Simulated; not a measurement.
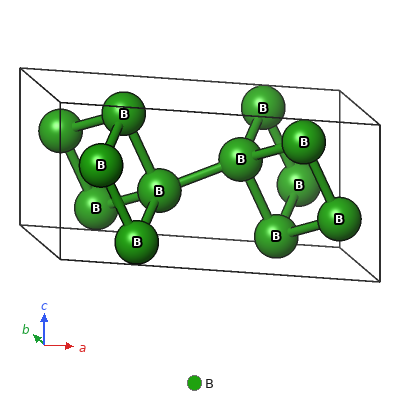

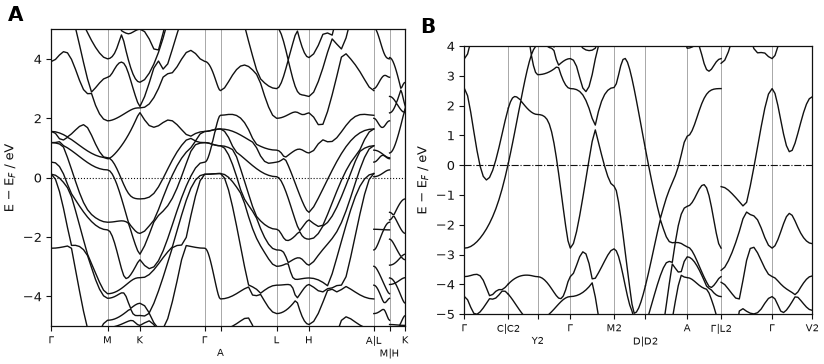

The first picture shows a structure, the second two computed band structures of different materials (energies from the Fermi level, put mid-gap where there is a gap). The structure was calculated with DFT PBE, scalar-relativistic, plane waves, PAW, no spin polarisation.

> Which plot belongs to the structure shown?

B. The structure is B, space group C2/m, 4 atoms in the cell, and the calculation gives a metal. The other plot: A is GaC, space group P-6m2 (No. 187), 6 atoms in the cell (PBE, metal).

Time and hardware: of two timed runs behind this (PBE single point), the shorter took 2.8 min of wall time and the longer 4.1 min, on one thread of Intel Xeon at 2.5 GHz (Skylake/Cascade Lake) or Intel Xeon at 2.7 GHz. Shared hosts; development build.
